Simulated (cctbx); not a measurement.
# Structure factors of CdSe: free atoms against the crystal

CdSe, cubic, space group F4̄3m (No. 216), with a = 6.189 Å. Static structure factors of the conventional cell, from a density by PBE in GPAW (a 450 eV cutoff and 5 × 5 × 5 k-points), are set against those of free spherical atoms at the same places. The geometry is the one relaxed with PBE.

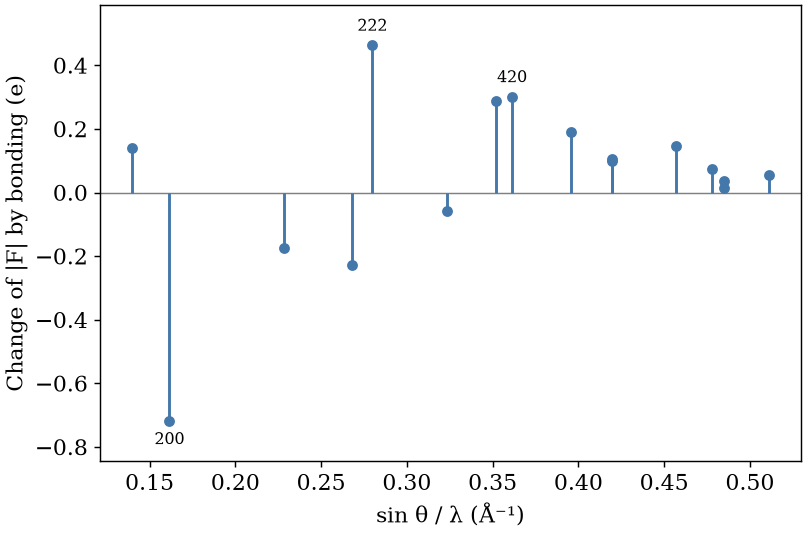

Among the reflections shown the largest change is on 200: |F| goes from 50.26 to 49.54 e, a change of −1.4 %.

| reflection | d (Å) | free atoms (e) | crystal (e) | change (e) |
| --- | --- | --- | --- | --- |
| 111 | 3.573 | 207.39 | 207.53 | 0.141 |
| 200 | 3.094 | 50.26 | 49.54 | −0.718 |
| 220 | 2.188 | 252.01 | 251.84 | −0.175 |
| 311 | 1.866 | 170.34 | 170.11 | −0.227 |
| 222 | 1.786 | 41.36 | 41.82 | 0.463 |
| 400 | 1.547 | 218.16 | 218.10 | −0.059 |
| 331 | 1.420 | 149.94 | 150.23 | 0.288 |
| 420 | 1.384 | 35.18 | 35.48 | 0.301 |

Values given without a source come from calculations.

Measured cost of this study's runs, whether or not they are used above (CdSe), on shared hosts:

| program | run | level | atoms | k-mesh | cutoff | hardware | wall time |
| --- | --- | --- | --- | --- | --- | --- | --- |
| GPAW | SCF and density | PBE | 2 | 5×5×5 | 450 eV | 4 MPI ranks of Arm Neoverse N1 | 8.1 s |
| cctbx | structure factors | – | – | – | – | 1 thread of Arm Neoverse N1 | 0.46 s |

Each time is that of one step. Some steps read the files of earlier runs, which need not all be listed here.
